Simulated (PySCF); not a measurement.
**C2H8F2OSi2: density, localisation and related maps**

The calculation's input:

```
{"job": {"kind": "nmr", "xc": "PBE0", "basis": "pcSseg-1"}, "charge": 0, "multiplicity": 1}
C     -2.244446     0.644478    -0.919917
O     -0.914207     0.193929    -0.732505
C     -0.728028    -0.687850     0.307556
F     -0.958995    -0.035629     1.523840
Si     1.121033    -1.199679     0.179590
Si     2.262961     0.795122     0.002737
F      3.828422     0.394504    -0.106863
H     -2.915784    -0.203894    -1.092568
H     -2.231024     1.289620    -1.795296
H     -2.589969     1.207999    -0.049042
H     -1.464123    -1.506021     0.296618
H      1.164691    -2.104671    -0.978699
H      1.382411    -2.030606     1.365342
H      2.046633     1.581549    -1.207708
H      2.236011     1.669138     1.173693
```

Launched as:

```sh
OMP_NUM_THREADS=1 python probes_run.py task.json out
```

Geometry: GFN2-xTB.

These are results of PBE0/pcSseg-1, SCF density, gas phase, non-relativistic (PySCF), not measurements.

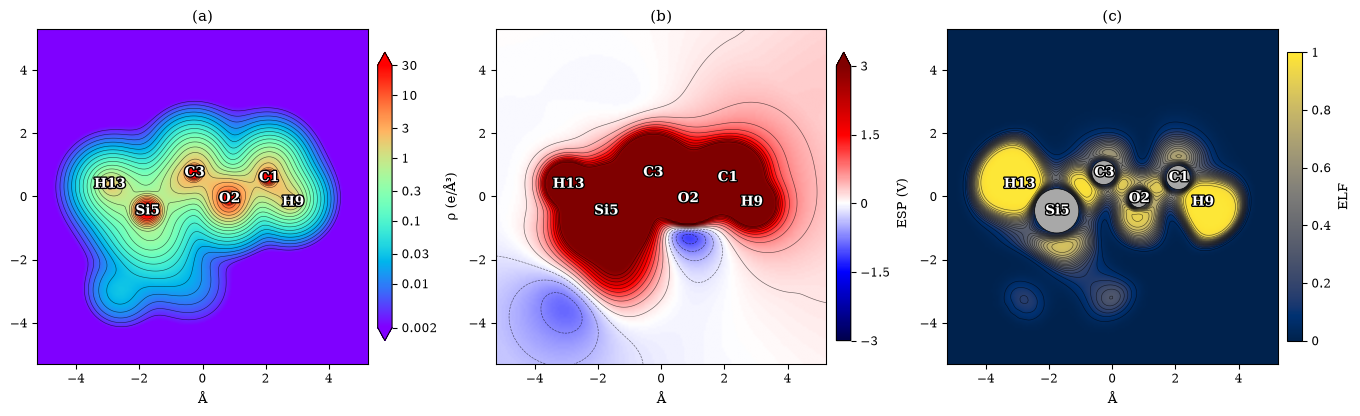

Figure 1. (a) electron density; (b) molecular electrostatic potential; (c) electron localisation function on the plane of atoms O2, C1 and H9. Grey discs cover the atomic cores in the ELF map.

> Describe what can be read from this map.

The section cuts through C, O, Si and H sites.
C–O (1.38 Å): ρ at the midpoint is about 2.3 e/Å³, with its minimum of 2 e/Å³ about 0.5 Å from C; the ELF peaks at about 0.90 between the atoms; a shared but strongly polarised pair.
C–Si (1.92 Å): ρ is about 0.94 e/Å³ halfway; the ELF peaks at about 1 between the atoms (a covalent bond).
C–H (1.09 Å): the density is about 2.1 e/Å³ at the midpoint; the ELF climbs to about 1 towards the hydrogen, as it does in any bond to H (an ordinary covalent bond to hydrogen).
C–O (1.42 Å): the density is about 2 e/Å³ at the midpoint, with its minimum of 1.7 e/Å³ about 0.5 Å from C; the ELF peaks at about 0.90 between the atoms: a shared but strongly polarised pair.
The ELF also peaks beside O2, away from the bonds: lone-pair regions.
In this plane, outside the dense part of the molecule, the potential is most negative (−1.1 V) near O2.

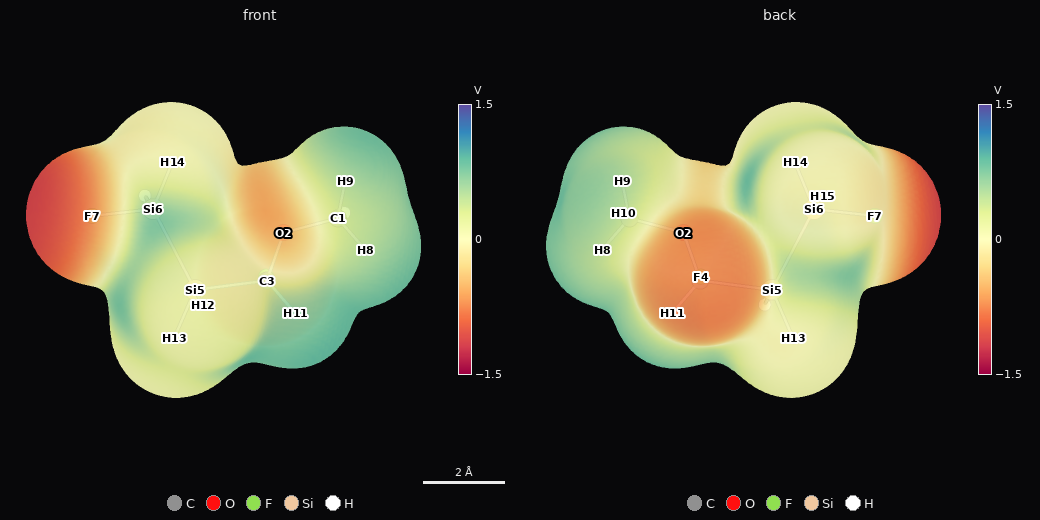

Figure 2. The electrostatic potential painted on the density surface at 0.001 e/bohr³, seen from the front and from behind; the colour scale runs from red (negative) to blue (positive).

> Where is the surface potential most negative and most positive?

The most negative region (about −1.1 V) lies over F7, the most positive (about +0.9 V) over the C, H and Si atoms.

The PBE0/pcSseg-1 NMR shielding run behind this (15 atoms in its input) took 51 s on one thread of Arm Neoverse N1, with a peak memory of 0.78 GiB. The host was shared with other jobs, which can slow a run.
